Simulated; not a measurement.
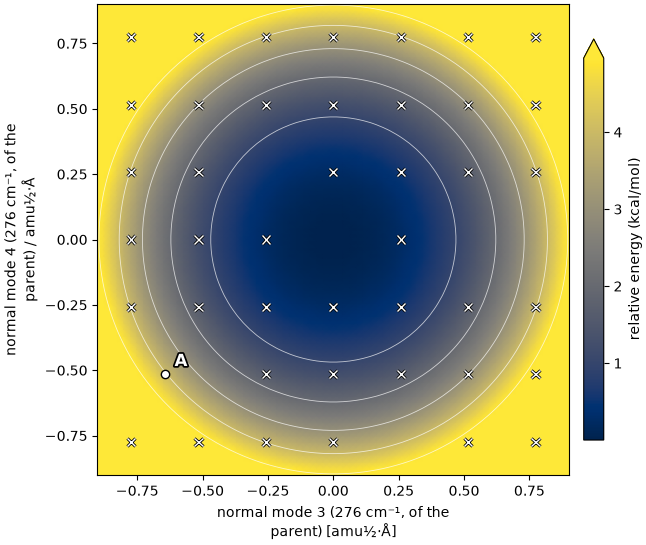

C₂H₃NZn, charge +1, spin multiplicity 2. First axis: normal mode 3 (276 cm⁻¹, of the parent). Second axis: normal mode 4 (276 cm⁻¹, of the parent). Nothing is relaxed (straight displacements along the two mass-weighted modes). The grid has 15 × 15 points. At 42 points there is no value. Points are written as (first, second). Energies: kcal/mol, counted from the lowest grid point. Near the degeneracy a single determinant is a rough description. In part of the range the unrestricted reference is strongly spin-contaminated. Theory: UHF/def2-SVP.

The picture shows a smooth colour map with a few white contour lines, crosses at grid points without a value, one colour for all values above the top of the scale, the point A. Between grid points the surface is interpolated.

> Is A at rest? If not, where is it pushed?

A, at (−0.644 amu½·Å, −0.516 amu½·Å), is not a stationary point. The computed force is 9.6 kcal/mol for each amu½·Å towards larger values of the first coordinate and 7.7 kcal/mol for each amu½·Å towards larger values of the second coordinate.

The run behind this (7 atoms in its input) took 71 min on one thread of Arm Neoverse N1. Launch command: `dft run input.yaml --threads 1 --pin off --max-ram 2560MiB --backend cpu --events-out ev --progress --plain --runs-dir out`. The host was shared, so the time is rough. The program was a development build.
